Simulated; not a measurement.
# CsAsH4: geometry relaxation (part 1 of 3)

System: CsAsH4 (6 atoms in the cell).
Method: DFT, PBEsol, plane waves, PAW, no spin polarisation.

The structure was built on a prototype by a generator; it need not be a known phase. Figures and captions count atoms from 1; the log counts them from 0 in places.

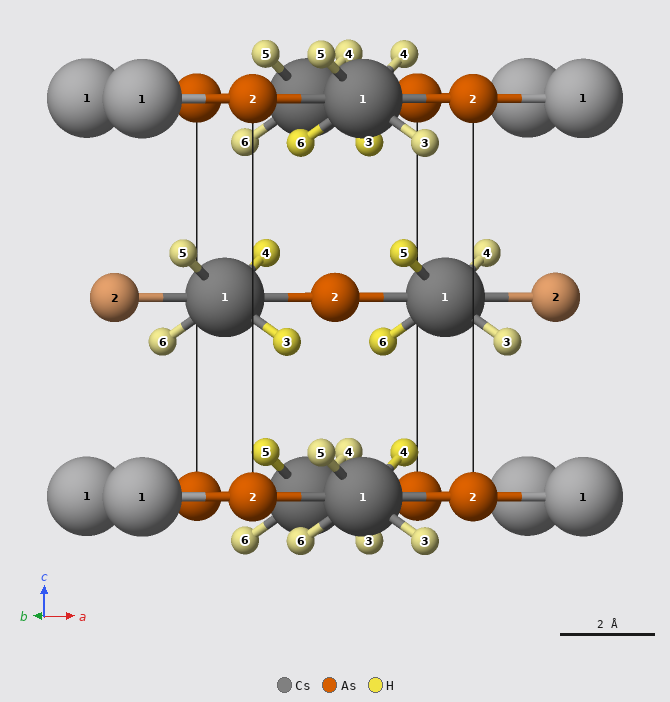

The starting structure (ball-and-stick view of the cell 2 times as large as that of the calculation, set on its symmetry axes, seen at an oblique angle; neighbours outside the cell are drawn fainter; atoms are numbered from 1 in the order of the input). An atom can appear more than once, as a periodic image.

The input:
```yaml
crystal:
  lattice:
    - [-2.42900682, 2.68660834, 4.27692261]
    - [2.42900682, -2.68660834, 4.27692261]
    - [2.42900682, 2.68660834, -4.27692261]
  atoms:
    - { symbol: Cs, position: [0.0, 0.5, 0.5] }
    - { symbol: As, position: [0.0, 0.0, 0.0] }
    - { symbol: H, position: [0.7031169, 0.62369338, 0.54939758] }
    - { symbol: H, position: [0.2968831, 0.84628068, 0.92057648] }
    - { symbol: H, position: [0.9257042, 0.37630662, 0.07942352] }
    - { symbol: H, position: [0.0742958, 0.15371932, 0.45060242] }
kpoints:
  mp_grid: { grid: [6, 6, 6] }
hamiltonian:
  xc: pbesol
scf:
  occupations: { method: fermi_dirac, width: 0.03 }
relax:
  f_tol: 0.01
  cell: {}
  max_steps: 120
```

Run on 2 threads of Arm Neoverse V2, 112 GiB of memory available, shared host.

Launch command:
```bash
dft run input.yaml --threads 2 --pin off --max-ram 2211MiB --backend cpu --events-out ev --progress --plain --runs-dir out
```

The program's output:
```
Engine: dft, aarch64-unknown-linux-gnu
Pseudopotentials: kind: paw
Pseudopotential: Cs, paw, valence charge 9, recommended cutoff 420 eV (normal), Cs.paw
Pseudopotential: As, paw, valence charge 15, recommended cutoff 420 eV (normal), As.paw
Pseudopotential: H, paw, valence charge 1, recommended cutoff 420 eV (normal), H.paw
Functional definition: PBEsol
  exchange = pbesol_x
  correlation = pbesol_c
Crystal: 6 atoms, lattice volume = 111.641 Å³
Basis set: ecut = 420 eV, 2187 PW (Γ), exchange–correlation on 80×80×80 points (8 copies of the dense FFT grid, shifted against one another)
Bands: 20, of which v1, the nominal top of the filled ones, is band 14 counted from 1 (13 counted from 0)
Symmetry: 4 space group operations
Space group: I222 (ITA 23), of the structure as read, at distance tolerance 4.8e-5 Å
k-points: 46 of 216 (time reversal used)
Non-local potential: Cs, projectors of the file, l = 0: 3, l = 1: 2, l = 2: 2, l = 3: 2
Non-local potential: As, projectors of the file, l = 0: 2, l = 1: 2, l = 2: 3, l = 3: 1
Non-local potential: H, projectors of the file, l = 0: 2, l = 1: 1
PAW form: soft (Blöchl's): semilocal exchange-correlation on the pseudo side does not see the compensation charge
PAW frozen core: Cs, regenerated for the run's functional, and the local potential with it (the file was generated under x = pbe(κ = 0.804, μ = 0.2195149727645171), c = pbe(β = 0.06672455060314922))
PAW frozen core: As, regenerated for the run's functional, and the local potential with it (the file was generated under x = pbe(κ = 0.804, μ = 0.2195149727645171), c = pbe(β = 0.06672455060314922))
PAW one-centre angular grid: Cs, 194 points (default); XC on 64 Gauss nodes
PAW one-centre angular grid: As, 590 points (default); XC on 64 Gauss nodes
PAW one-centre angular grid: H, 110 points (default); XC on 64 Gauss nodes
Initial density: superposition of atomic densities (neutral atoms: chi_scale 0, normalization atom), corrected by the library's trained network
Initial wavefunctions: pseudopotential atomic-orbital guess
Functional: x = pbesol(κ = 0.804, μ = 0.12345679012345678), c = pbesol(β = 0.046)
SCF iter   1: F=—  HF=-10448.416254 eV  |F-HF|=—  |Δ(HF+E_count)|=         —  Δρ=1.32e-2  dr2=2.87e-1  ethr=1.77e-3  ⟨swp⟩=6.9  Hψ=5593  notcnv=0
preconditioner: auto → LDOS  [metal: Δε(μ)=0.059 eV  Ē_g=9.732 eV  σ=0.030 eV  W_gap=0.45  n_scr=14 (ndim 8)  ℏωp=13.9 eV  f_vac=0.135  D(μ)=1.64/eV (n_scr^D=10)  β→1.0]
SCF iter   2: F=—  HF=-10448.382413 eV  |F-HF|=—  |Δ(HF+E_count)|=   3.38e-2  Δρ=2.62e-3  dr2=4.70e-3  ethr=1.02e-3  ⟨swp⟩=3.2  Hψ=1778  notcnv=0  defer=40
SCF iter   3: F=—  HF=-10448.385234 eV  |F-HF|=—  |Δ(HF+E_count)|=   2.82e-3  Δρ=8.81e-4  dr2=1.52e-3  ethr=1.68e-5  ⟨swp⟩=2.0  Hψ=1761  notcnv=0  defer=40
SCF iter   4: F=—  HF=-10448.384265 eV  |F-HF|=—  |Δ(HF+E_count)|=   9.69e-4  Δρ=2.98e-4  dr2=9.07e-5  ethr=5.44e-6  ⟨swp⟩=2.0  Hψ=1753  notcnv=0  defer=40
SCF iter   5: F=—  HF=-10448.384233 eV  |F-HF|=—  |Δ(HF+E_count)|=   3.21e-5  Δρ=9.89e-5  dr2=1.15e-5  ethr=3.24e-7  ⟨swp⟩=2.0  Hψ=1534  notcnv=0  defer=40
SCF iter   6: F=—  HF=-10448.384235 eV  |F-HF|=—  |Δ(HF+E_count)|=   2.58e-6  Δρ=2.55e-5  dr2=8.32e-7  ethr=4.10e-8  ⟨swp⟩=2.0  Hψ=1497  notcnv=0  defer=40
SCF iter   7: F=-10448.384235 eV  HF=-10448.384235 eV  |F-HF|=7.59e-9  |Δ(HF+E_count)|=   1.16e-7  Δρ=5.39e-6  dr2=2.67e-8  ethr=3.57e-10  ⟨swp⟩=5.0  Hψ=3437  notcnv=0
SCF 1 converged in 7 iterations: F = -10448.384235 eV  dr2 = 2.67e-8
  greatest PAW one-centre occupation: 1.000 electrons in one spin orbital (limit 2), on the As atom at site 1 (counted from 0), in its partial waves of l = 2
relax step   1: F+E_penalty+E_count = -10448.38423531 eV  Δ(F+E_penalty+E_count) = +0.000e0 eV  max|allowed force component| = 2.817e0 eV/Å  Δτ_max = 0.0000 Å  P = +22.777 GPa  Ω = 111.641 Å³  (7 SCF iters, dr2 threshold 1.00e-7 eV, accepted)
Crystal: 6 atoms, lattice volume = 119.732 Å³
Basis set: ecut = 420 eV, 2355 PW (Γ), exchange–correlation on 80×80×80 points (8 copies of the dense FFT grid, shifted against one another)
Initial density: handed on by an earlier stage of this run
Initial wavefunctions: those handed on with the density
iter 1 solved again at ethr=6.14e-4 eV; its pass at ethr=3.10e-3 eV (dr2=1.72e-1 eV) is discarded
SCF iter   1: F=—  HF=-10452.205386 eV  |F-HF|=—  |Δ(HF+E_count)|=         —  Δρ=1.32e-2  dr2=1.74e-1  ethr=6.14e-4  ⟨swp⟩=1.2  Hψ=6374  notcnv=0
preconditioner: auto → none  [metal: Δε(μ)=0.047 eV  Ē_g=9.573 eV  σ=0.030 eV  W_gap=0.36  n_scr=14 (ndim 8)  ℏωp=13.6 eV  f_vac=0.178  D(μ)=0.67/eV (n_scr^D=0)]
SCF iter   2: F=—  HF=-10452.161974 eV  |F-HF|=—  |Δ(HF+E_count)|=   4.34e-2  Δρ=5.93e-3  dr2=2.88e-2  ethr=6.14e-4  ⟨swp⟩=3.0  Hψ=1525  notcnv=0
SCF iter   3: F=—  HF=-10452.160763 eV  |F-HF|=—  |Δ(HF+E_count)|=   1.21e-3  Δρ=2.80e-3  dr2=1.65e-2  ethr=1.03e-4  ⟨swp⟩=3.0  Hψ=2062  notcnv=0
SCF iter   4: F=—  HF=-10452.156285 eV  |F-HF|=—  |Δ(HF+E_count)|=   4.48e-3  Δρ=5.68e-4  dr2=2.11e-4  ethr=5.90e-5  ⟨swp⟩=2.6  Hψ=1536  notcnv=0
SCF iter   5: F=—  HF=-10452.156246 eV  |F-HF|=—  |Δ(HF+E_count)|=   3.91e-5  Δρ=8.35e-5  dr2=4.33e-6  ethr=7.53e-7  ⟨swp⟩=2.2  Hψ=1710  notcnv=0
SCF iter   6: F=—  HF=-10452.156234 eV  |F-HF|=—  |Δ(HF+E_count)|=   1.21e-5  Δρ=4.57e-5  dr2=1.26e-6  ethr=2.14e-9  ⟨swp⟩=5.4  Hψ=3708  notcnv=0
SCF iter   7: F=—  HF=-10452.156233 eV  |F-HF|=—  |Δ(HF+E_count)|=   1.29e-6  Δρ=8.68e-6  dr2=6.02e-8  ethr=2.14e-9  ⟨swp⟩=5.0  Hψ=3663  notcnv=0
SCF iter   8: F=-10452.156232 eV  HF=-10452.156232 eV  |F-HF|=8.28e-8  |Δ(HF+E_count)|=   3.14e-7  Δρ=3.58e-6  dr2=2.15e-8  ethr=2.15e-10  ⟨swp⟩=4.0  Hψ=3043  notcnv=0
SCF 2 converged in 8 iterations: F = -10452.156232 eV  dr2 = 2.15e-8
relax step   2: F+E_penalty+E_count = -10452.15623212 eV  Δ(F+E_penalty+E_count) = -3.772e0 eV  max|allowed force component| = 2.171e0 eV/Å  Δτ_max = 0.1699 Å  P = +12.870 GPa  Ω = 119.732 Å³  energy of the carried Pulay correction = -3.654e-3 eV  (8 SCF iters, dr2 threshold 6.00e-7 eV, accepted)
[... from here on the SCF iterations and repeated set-up lines of each step are left out, up to the last step ...]
SCF 3 converged in 6 iterations: F = -10454.358474 eV  dr2 = 1.56e-7
relax step   3: F+E_penalty+E_count = -10454.35847414 eV  Δ(F+E_penalty+E_count) = -2.202e0 eV  max|allowed force component| = 1.769e0 eV/Å  Δτ_max = 0.1367 Å  P = +8.090 GPa  Ω = 126.685 Å³  energy of the carried Pulay correction = -6.597e-3 eV  (6 SCF iters, dr2 threshold 6.00e-7 eV, accepted)
SCF 4 converged in 6 iterations: F = -10455.914847 eV  dr2 = 4.31e-7
relax step   4: F+E_penalty+E_count = -10455.91484681 eV  Δ(F+E_penalty+E_count) = -1.556e0 eV  max|allowed force component| = 1.336e0 eV/Å  Δτ_max = 0.1219 Å  P = +5.283 GPa  Ω = 132.012 Å³  energy of the carried Pulay correction = -8.740e-3 eV  (6 SCF iters, dr2 threshold 6.00e-7 eV, accepted)
SCF 5 converged in 6 iterations: F = -10457.059232 eV  dr2 = 2.35e-7
relax step   5: F+E_penalty+E_count = -10457.05923195 eV  Δ(F+E_penalty+E_count) = -1.144e0 eV  max|allowed force component| = 8.731e-1 eV/Å  Δτ_max = 0.1179 Å  P = +3.397 GPa  Ω = 136.194 Å³  energy of the carried Pulay correction = -1.036e-2 eV  (6 SCF iters, dr2 threshold 6.00e-7 eV, accepted)
SCF 6 converged in 6 iterations: F = -10457.803170 eV  dr2 = 3.38e-7
relax step   6: F+E_penalty+E_count = -10457.80317014 eV  Δ(F+E_penalty+E_count) = -7.439e-1 eV  max|allowed force component| = 4.902e-1 eV/Å  Δτ_max = 0.1090 Å  P = +2.029 GPa  Ω = 139.220 Å³  energy of the carried Pulay correction = -1.150e-2 eV  (6 SCF iters, dr2 threshold 6.00e-7 eV, accepted)
SCF 7 converged in 6 iterations: F = -10458.253341 eV  dr2 = 1.18e-7
relax step   7: F+E_penalty+E_count = -10458.25334129 eV  Δ(F+E_penalty+E_count) = -4.502e-1 eV  max|allowed force component| = 2.911e-1 eV/Å  Δτ_max = 0.1032 Å  P = +0.860 GPa  Ω = 139.791 Å³  energy of the carried Pulay correction = -1.171e-2 eV  (6 SCF iters, dr2 threshold 6.00e-7 eV, accepted)
SCF 8 converged in 7 iterations: F = -10458.615197 eV  dr2 = 4.59e-7
relax step   8: F+E_penalty+E_count = -10458.61519738 eV  Δ(F+E_penalty+E_count) = -3.619e-1 eV  max|allowed force component| = 3.000e-1 eV/Å  Δτ_max = 0.1793 Å  P = +0.403 GPa  Ω = 133.133 Å³  energy of the carried Pulay correction = -9.178e-3 eV  (7 SCF iters, dr2 threshold 6.00e-7 eV, accepted)
SCF 9 converged in 7 iterations: F = -10459.013514 eV  dr2 = 4.35e-8
relax step   9: F+E_penalty+E_count = -10459.01351439 eV  Δ(F+E_penalty+E_count) = -3.983e-1 eV  max|allowed force component| = 3.062e-1 eV/Å  Δτ_max = 0.1949 Å  P = +0.353 GPa  Ω = 128.306 Å³  energy of the carried Pulay correction = -7.259e-3 eV  (7 SCF iters, dr2 threshold 6.00e-7 eV, accepted)
SCF 10 converged in 7 iterations: F = -10459.326498 eV  dr2 = 5.35e-8
relax step  10: F+E_penalty+E_count = -10459.32649814 eV  Δ(F+E_penalty+E_count) = -3.130e-1 eV  max|allowed force component| = 1.636e-1 eV/Å  Δτ_max = 0.1913 Å  P = +0.743 GPa  Ω = 125.606 Å³  energy of the carried Pulay correction = -6.152e-3 eV  (7 SCF iters, dr2 threshold 6.00e-7 eV, accepted)
SCF 11 converged in 6 iterations: F = -10459.339543 eV  dr2 = 7.78e-8
relax step  11: F+E_penalty+E_count = -10459.33954335 eV  Δ(F+E_penalty+E_count) = -1.305e-2 eV  max|allowed force component| = 2.398e-1 eV/Å  Δτ_max = 0.1951 Å  P = -0.163 GPa  Ω = 124.431 Å³  energy of the carried Pulay correction = -5.662e-3 eV  (6 SCF iters, dr2 threshold 6.00e-7 eV, accepted)
SCF 12 converged in 6 iterations: F = -10459.428391 eV  dr2 = 1.24e-7
relax step  12: F+E_penalty+E_count = -10459.42839070 eV  Δ(F+E_penalty+E_count) = -8.885e-2 eV  max|allowed force component| = 6.515e-2 eV/Å  Δτ_max = 0.1081 Å  P = +0.002 GPa  Ω = 124.706 Å³  energy of the carried Pulay correction = -5.777e-3 eV  (6 SCF iters, dr2 threshold 6.00e-7 eV, accepted)
SCF 13 converged in 6 iterations: F = -10459.429426 eV  dr2 = 7.76e-9
relax step  13: F+E_penalty+E_count = -10459.42942553 eV  Δ(F+E_penalty+E_count) = -1.035e-3 eV  max|allowed force component| = 9.862e-2 eV/Å  Δτ_max = 0.0288 Å  P = -0.219 GPa  Ω = 123.222 Å³  energy of the carried Pulay correction = -5.153e-3 eV  (6 SCF iters, dr2 threshold 2.65e-7 eV, accepted)
SCF 14 converged in 5 iterations: F = -10459.433031 eV  dr2 = 3.70e-8
relax step  14: F+E_penalty+E_count = -10459.43303146 eV  Δ(F+E_penalty+E_count) = -3.606e-3 eV  max|allowed force component| = 4.882e-3 eV/Å  Δτ_max = 0.0142 Å  P = +0.026 GPa  Ω = 123.650 Å³  energy of the carried Pulay correction = -5.334e-3 eV  (5 SCF iters, dr2 threshold 6.00e-7 eV, accepted)
SCF 15 converged in 5 iterations: F = -10459.433795 eV  dr2 = 8.83e-9
relax step  15: F+E_penalty+E_count = -10459.43379520 eV  Δ(F+E_penalty+E_count) = -7.637e-4 eV  max|allowed force component| = 2.156e-2 eV/Å  Δτ_max = 0.0108 Å  P = +0.084 GPa  Ω = 124.184 Å³  energy of the carried Pulay correction = -5.559e-3 eV  (5 SCF iters, dr2 threshold 4.96e-8 eV, accepted)
SCF 16 converged in 5 iterations: F = -10459.434225 eV  dr2 = 4.92e-9
relax step  16: F+E_penalty+E_count = -10459.43422545 eV  Δ(F+E_penalty+E_count) = -4.302e-4 eV  max|allowed force component| = 1.207e-2 eV/Å  Δτ_max = 0.0084 Å  P = +0.051 GPa  Ω = 124.772 Å³  energy of the carried Pulay correction = -5.805e-3 eV  (5 SCF iters, dr2 threshold 6.95e-8 eV, accepted)
SCF 17 converged in 5 iterations: F = -10459.434627 eV  dr2 = 1.33e-8
relax step  17: F+E_penalty+E_count = -10459.43462745 eV  Δ(F+E_penalty+E_count) = -4.020e-4 eV  max|allowed force component| = 3.801e-3 eV/Å  Δτ_max = 0.0156 Å  P = +0.006 GPa  Ω = 125.781 Å³  energy of the carried Pulay correction = -6.225e-3 eV  (5 SCF iters, dr2 threshold 3.56e-8 eV, accepted)
SCF 18 converged in 8 iterations: F = -10459.434515 eV  dr2 = 1.94e-12
relax step  18: F+E_penalty+E_count = -10459.43451524 eV  Δ(F+E_penalty+E_count) = +1.122e-4 eV  max|allowed force component| = 1.038e-2 eV/Å  Δτ_max = 0.0193 Å  P = +0.018 GPa  Ω = 126.874 Å³  energy of the carried Pulay correction = -6.675e-3 eV  (8 SCF iters, accepted)
SCF 19 converged in 5 iterations: F = -10459.434457 eV  dr2 = 3.97e-10
relax step  19: F+E_penalty+E_count = -10459.43445731 eV  Δ(F+E_penalty+E_count) = +5.793e-5 eV  max|allowed force component| = 5.964e-3 eV/Å  Δτ_max = 0.0014 Å  P = -0.009 GPa  Ω = 127.053 Å³  energy of the carried Pulay correction = -6.749e-3 eV  (5 SCF iters, dr2 threshold 9.75e-9 eV, accepted)
SCF 20 converged in 7 iterations: F = -10459.673964 eV  dr2 = 2.47e-11
relax step  20: F+E_penalty+E_count = -10459.67396392 eV  Δ(F+E_penalty+E_count) = -2.395e-1 eV  max|allowed force component| = 1.822e-2 eV/Å  Δτ_max = 0.0000 Å  P = +1.380 GPa  Ω = 127.053 Å³  stress off target by 3.86e0 GPa  SCF on the basis re-selected at this cell (its energy is not comparable with the rows above)  (7 SCF iters)
SCF 21 converged in 5 iterations: F = -10459.752681 eV  dr2 = 5.54e-8
relax step  21: F+E_penalty+E_count = -10459.75268061 eV  Δ(F+E_penalty+E_count) = -7.872e-2 eV  max|allowed force component| = 1.487e-2 eV/Å  Δτ_max = 0.0116 Å  P = +0.677 GPa  Ω = 132.842 Å³  energy of the carried Pulay correction = -2.531e-3 eV  (5 SCF iters, dr2 threshold 6.00e-7 eV, accepted)
SCF 22 converged in 5 iterations: F = -10459.791509 eV  dr2 = 2.75e-7
relax step  22: F+E_penalty+E_count = -10459.79150948 eV  Δ(F+E_penalty+E_count) = -3.883e-2 eV  max|allowed force component| = 2.758e-2 eV/Å  Δτ_max = 0.0562 Å  P = +0.294 GPa  Ω = 140.511 Å³  energy of the carried Pulay correction = -6.670e-3 eV  (5 SCF iters, dr2 threshold 6.00e-7 eV, accepted)
SCF 23 converged in 6 iterations: F = -10459.801029 eV  dr2 = 1.01e-7
relax step  23: F+E_penalty+E_count = -10459.80102924 eV  Δ(F+E_penalty+E_count) = -9.520e-3 eV  max|allowed force component| = 9.021e-3 eV/Å  Δτ_max = 0.0534 Å  P = +0.024 GPa  Ω = 144.860 Å³  energy of the carried Pulay correction = -9.494e-3 eV  (6 SCF iters, dr2 threshold 6.00e-7 eV, accepted)
SCF 24 converged in 7 iterations: F = -10459.801523 eV  dr2 = 3.88e-10
relax step  24: F+E_penalty+E_count = -10459.80152263 eV  Δ(F+E_penalty+E_count) = -4.934e-4 eV  max|allowed force component| = 5.811e-3 eV/Å  Δτ_max = 0.0239 Å  P = -0.002 GPa  Ω = 146.499 Å³  energy of the carried Pulay correction = -1.062e-2 eV  (7 SCF iters, dr2 threshold 2.31e-8 eV, accepted)
SCF 25 converged in 8 iterations: F = -10459.801048 eV  dr2 = 7.63e-12
relax step  25: F+E_penalty+E_count = -10459.80104805 eV  Δ(F+E_penalty+E_count) = +4.746e-4 eV  max|allowed force component| = 7.048e-3 eV/Å  Δτ_max = 0.0216 Å  P = -0.002 GPa  Ω = 147.615 Å³  energy of the carried Pulay correction = -1.141e-2 eV  (8 SCF iters, accepted)
SCF 26 converged in 7 iterations: F = -10459.801312 eV  dr2 = 2.36e-12
relax step  26: F+E_penalty+E_count = -10459.80131216 eV  Δ(F+E_penalty+E_count) = -2.641e-4 eV  max|allowed force component| = 5.416e-3 eV/Å  Δτ_max = 0.0041 Å  P = -0.013 GPa  Ω = 147.289 Å³  energy of the carried Pulay correction = -1.118e-2 eV  (7 SCF iters, accepted)
SCF 27 converged in 7 iterations: F = -10459.819941 eV  dr2 = 5.08e-12
```

Time and hardware: the PBEsol relaxation behind this (6 atoms in its input) needed 2.7 min of wall time on 2 threads of Arm Neoverse V2. The machine was shared, and the program was a development build.
